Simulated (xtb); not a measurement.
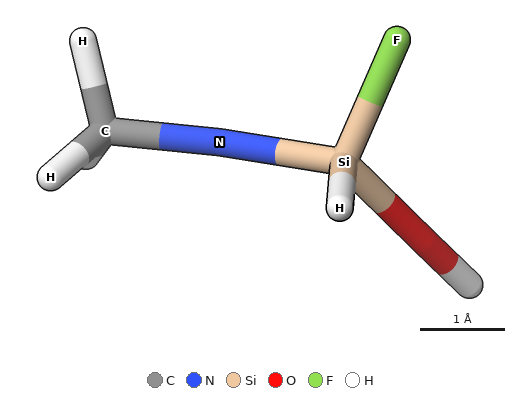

*The structure (stick view, seen at a tilt).*

# Calculation of the molecule and its ions, with input and output: CH5FNOSi

CH5FNOSi, multiplicity 2, computed with GFN1-xTB (xtb 6.7.1 later snapshot).

The geometry was optimised with GFN1-xTB.

### Input file (struc.tmol)
```
$coord
     -3.056461931231      1.375626132421     -0.892460956877  c
     -0.748199264523      0.166862816804     -0.406158835966  n
      2.321434057797     -0.419821555847      0.205999044845  si
      2.601812722907     -2.586921681045      2.289667761642  o
      3.488661193194     -1.332483684996     -2.417148686009  f
     -4.647044410328      0.231680422879     -0.211063510859  h
     -3.280659038657      1.530073448587     -2.951185288828  h
     -3.177820142954      3.283304655231     -0.088609257984  h
      3.828377258618      1.679569682306      1.004143770842  h
      2.669880657916     -3.927890236341      3.466834856455  h
$end
```

### File .CHRG
```
0
```

### File .UHF
```
1
```

Hardware: 1 thread of Arm Neoverse V1, 24 GiB of memory available, shared host.

Launched with:
```bash
xtb struc.tmol --acc 0.001 --vipea --gfn 1 -P 1 > run.log 2> xtb.err
```

### The program's output
```
* xtb version 6.7.1
   ID    Z sym.   atoms
    1    6 c      1
    2    7 n      2
    3   14 si     3
    4    8 o      4
    5    9 f      5
    6    1 h      6-10

           -------------------------------------------------
          |                Calculation Setup                |
           -------------------------------------------------

          program call               : xtb struc.tmol --acc 0.001 --vipea --gfn 1 -P 1
          coordinate file            : struc.tmol
          omp threads                :                     1

           -------------------------------------------------
          |                 G F N 1 - x T B                 |
           -------------------------------------------------

      * Hamiltonian:
        H0-scaling (s, p, d)           1.850000    2.250000    2.000000
        zeta-weighting                 0.000000
      * Dispersion:
        s8                             2.400000
        a1                             0.630000
        a2                             5.000000
        s9                             0.000000
      * Repulsion:
        kExp                           1.500000
        rExp                           1.000000
      * Coulomb:
        alpha                          2.000000
        third order                    atomic
        anisotropic                    false
      * Halogen bond correction:
        rad-scale                      1.300000
        damping                        0.440000

          ...................................................
          :                      SETUP                      :
          :.................................................:
          :  # basis functions                  36          :
          :  # atomic orbitals                  35          :
          :  # shells                           21          :
          :  # electrons                        31          :
          :  # halogen bonds                     0          :
          :  max. iterations                   250          :
          :  Hamiltonian                  GFN1-xTB          :
          :  restarted?                      false          :
          :  GBSA solvation                  false          :
          :  PC potential                    false          :
          :  electronic temp.          300.0000000     K    :
          :  accuracy                    0.0010000          :
          :  -> integral cutoff          0.5500000E+02      :
          :  -> integral neglect         0.1000000E-10      :
          :  -> SCF convergence          0.1000000E-08 Eh   :
          :  -> wf. convergence          0.2000000E-07 e    :
          :  Broyden damping             0.4000000          :
          :  net charge                          0          :
          :  unpaired electrons                  1          :
          ...................................................

 iter      E             dE          RMSdq      gap      omega  full diag
   1    -19.9297595 -0.199298E+02  0.774E+00    5.99       0.0  T
   2    -19.9542723 -0.245128E-01  0.458E+00    6.44       1.0  T
   3    -19.9348470  0.194253E-01  0.147E+00    6.50       1.0  T
   4    -19.9595362 -0.246891E-01  0.244E-01    6.54       1.0  T
   5    -19.9601765 -0.640299E-03  0.617E-02    6.54       1.0  T
   6    -19.9602038 -0.273455E-04  0.182E-02    6.53       1.7  T
   7    -19.9602046 -0.792216E-06  0.297E-03    6.53      10.7  T
   8    -19.9602047 -0.761585E-07  0.486E-04    6.53      65.1  T
   9    -19.9602047 -0.147093E-09  0.336E-04    6.53      94.1  T
  10    -19.9602047 -0.191424E-08  0.254E-05    6.53    1244.1  T
  11    -19.9602047 -0.408207E-11  0.109E-05    6.53    2913.1  T
  12    -19.9602047 -0.724754E-12  0.593E-06    6.53    5328.7  T
  13    -19.9602047 -0.571987E-12  0.318E-07    6.53   99596.9  T
  14    -19.9602047  0.710543E-14  0.273E-08    6.53  100000.0  T
  15    -19.9602047 -0.355271E-13  0.981E-10    6.53  100000.0  T

   *** convergence criteria satisfied after 15 iterations ***

         #    Occupation            Energy/Eh            Energy/eV
      -------------------------------------------------------------
         1        2.0000           -0.8005130             -21.7831
       ...           ...                  ...                  ...
        10        2.0000           -0.5327159             -14.4959
        11        2.0000           -0.5126255             -13.9492
        12        2.0000           -0.5019696             -13.6593
        13        2.0000           -0.4963978             -13.5077
        14        2.0000           -0.4580672             -12.4646
        15        1.9643           -0.3885481             -10.5729
        16        1.0357           -0.3822838             -10.4025 (HOMO)
        17                         -0.1423342              -3.8731 (LUMO)
        18                         -0.1207237              -3.2851
        19                         -0.0773553              -2.1049
        20                         -0.0717068              -1.9512
        21                         -0.0668280              -1.8185
       ...                                ...                  ...
        35                          1.5376615              41.8419
      -------------------------------------------------------------
                  HL-Gap            0.2399497 Eh            6.5294 eV
             Fermi-level           -0.3238625 Eh           -8.8127 eV

 SCC (total)                   0 d,  0 h,  0 min,  0.008 sec
 SCC setup                      ...        0 min,  0.000 sec (  0.862%)
 Dispersion                     ...        0 min,  0.000 sec (  0.376%)
 classical contributions        ...        0 min,  0.000 sec (  0.088%)
 integral evaluation            ...        0 min,  0.002 sec ( 20.261%)
 iterations                     ...        0 min,  0.004 sec ( 41.627%)
 molecular gradient             ...        0 min,  0.003 sec ( 35.400%)
 printout                       ...        0 min,  0.000 sec (  1.237%)

         :::::::::::::::::::::::::::::::::::::::::::::::::::::
         ::                     SUMMARY                     ::
         :::::::::::::::::::::::::::::::::::::::::::::::::::::
         :: total energy             -19.815377960534 Eh    ::
         :: gradient norm              0.000052056517 Eh/a0 ::
         :: HOMO-LUMO gap              6.529363371043 eV    ::
         ::.................................................::
         :: SCC energy               -19.960204667947 Eh    ::
         :: -> electrostatic           0.061758074383 Eh    ::
         :: repulsion energy           0.147533872012 Eh    ::
         :: dispersion energy         -0.002707164599 Eh    ::
         :: halogen bond corr.         0.000000000000 Eh    ::
         :: add. restraining           0.000000000000 Eh    ::
         :: total charge              -0.000000000000 e     ::
         :::::::::::::::::::::::::::::::::::::::::::::::::::::

           -------------------------------------------------
          |        vertical delta SCC IP calculation        |
           -------------------------------------------------

 iter      E             dE          RMSdq      gap      omega  full diag
   1    -19.3867107 -0.193867E+02  0.242E+00    0.17       0.0  T
   2    -19.3590450  0.276657E-01  0.232E+00    0.09       1.0  T
   3    -19.4293198 -0.702748E-01  0.118E+00    0.18       1.0  T
   4    -19.4409687 -0.116489E-01  0.757E-01    0.11       1.0  T
   5    -19.4450155 -0.404677E-02  0.350E-01    0.07       1.0  T
   6    -19.4380725  0.694304E-02  0.630E-01    0.01       1.0  T
   7    -19.4454149 -0.734238E-02  0.127E-01    0.07       1.0  T
   8    -19.4454452 -0.302982E-04  0.108E-01    0.06       1.0  T
   9    -19.4456137 -0.168574E-03  0.338E-02    0.05       1.0  T
  10    -19.4456338 -0.200195E-04  0.416E-03    0.05       7.6  T
  11    -19.4456324  0.134967E-05  0.102E-02    0.06       3.1  T
  12    -19.4456336 -0.120231E-05  0.541E-03    0.05       5.8  T
  13    -19.4456341 -0.474751E-06  0.107E-03    0.05      29.4  T
  14    -19.4456341 -0.171882E-07  0.386E-04    0.05      81.9  T
  15    -19.4456341 -0.234013E-08  0.909E-05    0.05     347.7  T
  16    -19.4456341 -0.132385E-09  0.176E-05    0.05    1800.5  T
  17    -19.4456341 -0.526512E-11  0.264E-06    0.05   11977.2  T
  18    -19.4456341 -0.888178E-13  0.171E-06    0.05   18508.3  T
  19    -19.4456341 -0.639488E-13  0.680E-07    0.05   46516.7  T
  20    -19.4456341  0.000000E+00  0.126E-08    0.05  100000.0  T
  21    -19.4456341  0.213163E-13  0.128E-09    0.05  100000.0  T
     SCC iter.                  ...        0 min,  0.004 sec
     gradient                   ...        0 min,  0.003 sec
------------------------------------------------------------------------
empirical IP shift (eV):    4.8455
delta SCC IP (eV):    9.1567
------------------------------------------------------------------------
           -------------------------------------------------
          |        vertical delta SCC EA calculation        |
           -------------------------------------------------

 iter      E             dE          RMSdq      gap      omega  full diag
   1    -20.0476718 -0.200477E+02  0.417E+00    7.78       0.0  T
   2    -20.1983121 -0.150640E+00  0.166E+00    5.00       1.0  T
   3    -20.2034387 -0.512663E-02  0.116E+00    4.54       1.0  T
   4    -20.2030867  0.352033E-03  0.661E-01    4.18       1.0  T
   5    -20.2054131 -0.232640E-02  0.168E-01    4.27       1.0  T
   6    -20.2054602 -0.471579E-04  0.305E-02    4.31       1.0  T
   7    -20.2054626 -0.239673E-05  0.706E-03    4.33       4.5  T
   8    -20.2054631 -0.487371E-06  0.350E-03    4.32       9.0  T
   9    -20.2054632 -0.127818E-06  0.642E-04    4.32      49.3  T
  10    -20.2054632 -0.453957E-08  0.232E-04    4.32     136.2  T
  11    -20.2054632 -0.547089E-09  0.369E-05    4.32     857.5  T
  12    -20.2054632 -0.832046E-11  0.166E-05    4.32    1899.5  T
  13    -20.2054632 -0.300204E-11  0.165E-06    4.32   19181.3  T
  14    -20.2054632 -0.390799E-13  0.315E-07    4.32  100000.0  T
  15    -20.2054632  0.710543E-14  0.652E-08    4.32  100000.0  T
  16    -20.2054632 -0.284217E-13  0.302E-09    4.32  100000.0  T
     SCC iter.                  ...        0 min,  0.003 sec
     gradient                   ...        0 min,  0.003 sec
------------------------------------------------------------------------
empirical EA shift (eV):    4.8455
delta SCC EA (eV):    1.8283
------------------------------------------------------------------------
           -------------------------------------------------
          |                Property Printout                |
           -------------------------------------------------

    * Orbital Energies and Occupations

         #    Occupation            Energy/Eh            Energy/eV
      -------------------------------------------------------------
         1        2.0000           -0.5872758             -15.9806
       ...           ...                  ...                  ...
         4        2.0000           -0.4301789             -11.7058
         5        2.0000           -0.3964614             -10.7883
         6        2.0000           -0.3381560              -9.2017
         7        2.0000           -0.3352146              -9.1217
         8        2.0000           -0.3206644              -8.7257
         9        2.0000           -0.3166284              -8.6159
        10        2.0000           -0.3139433              -8.5428
        11        2.0000           -0.3016564              -8.2085
        12        2.0000           -0.2924935              -7.9592
        13        2.0000           -0.2694727              -7.3327
        14        2.0000           -0.2386221              -6.4932
        15        2.0000           -0.1170528              -3.1852
        16        2.0000           -0.1087979              -2.9605 (HOMO)
        17                          0.0498837               1.3574 (LUMO)
        18                          0.0657275               1.7885
        19                          0.1293364               3.5194
        20                          0.1345267               3.6607
        21                          0.1494884               4.0678
        22                          0.1644094               4.4738
        23                          0.1668265               4.5396
        24                          0.2457960               6.6884
        25                          0.3646781               9.9234
        26                          0.4268616              11.6155
        27                          0.4301177              11.7041
       ...                                ...                  ...
        35                          1.7568992              47.8077
      -------------------------------------------------------------
                  HL-Gap            0.1586815 Eh            4.3179 eV
             Fermi-level           -0.0294571 Eh           -0.8016 eV

  Mulliken/CM5 charges         n(s)   n(p)   n(d)
     1      0.11320  0.03868   0.947  2.940  0.000
     2     -0.60858 -0.76212   1.412  4.196  0.000
     3      0.32865  0.24993   0.851  1.630  1.190
     4     -0.52924 -0.70827   1.620  4.909  0.000
     5     -0.32394 -0.30040   1.776  5.548  0.000
     6     -0.05470  0.00601   1.055  0.000  0.000
     7     -0.04710  0.01480   1.047  0.000  0.000
     8     -0.05162  0.00830   1.052  0.000  0.000
     9     -0.12415 -0.02423   1.124  0.000  0.000
    10      0.29748  0.47730   0.703  0.000  0.000

Wiberg/Mayer (AO) data.
largest (>0.10) Wiberg bond orders for each atom

 ---------------------------------------------------------------------------
     #   Z sym  total        # sym  WBO       # sym  WBO       # sym  WBO
 ---------------------------------------------------------------------------
     1   6      3.995 --     2      1.010     7      0.982     6      0.981
                             8      0.980
     2   7      3.032 --     3      1.869     1      1.010
     3  14      5.262 --     2      1.869     4      1.268     5      1.104
                             9      0.946
     4   8      2.202 --     3      1.268    10      0.886
     5   9      1.169 --     3      1.104
     6   1      1.031 --     1      0.981
     7   1      1.028 --     1      0.982
     8   1      1.019 --     1      0.980
     9   1      0.986 --     3      0.946
    10   1      0.917 --     4      0.886
 ---------------------------------------------------------------------------

Topologies differ in total number of bonds
Writing topology from bond orders to xtbtopo.mol

 dipole moment from electron density (au)
     X       Y       Z
  -0.4149  -0.3067   1.0875  total (Debye):    3.060

           -------------------------------------------------
          | TOTAL ENERGY              -20.060636534391 Eh   |
          | GRADIENT NORM               0.128767420999 Eh/α |
          | HOMO-LUMO GAP               4.317944477100 eV   |
           -------------------------------------------------

------------------------------------------------------------------------
------------------------------------------------------------------------
 total:
 *  cpu-time:     0 d,  0 h,  0 min,  0.031 sec
 * ratio c/w:     1.000 speedup
 SCF:
 *  cpu-time:     0 d,  0 h,  0 min,  0.025 sec
 * ratio c/w:     1.000 speedup
```

### Standard error
```
normal termination of xtb
```

### Results in brief

```json
{"quantity": "outcome", "value": "converged"}
{"quantity": "electrons treated", "value": "31"}
{"quantity": "total energy", "value": "−19.815378 hartree"}
{"quantity": "dispersion energy", "value": "−0.002707 hartree"}
{"quantity": "basis functions", "value": "36"}
{"quantity": "peak memory", "value": "0.072 GiB"}
```

### Remarks

The record of the run, not the program, notes: no spin polarisation: high-spin states lie too high.
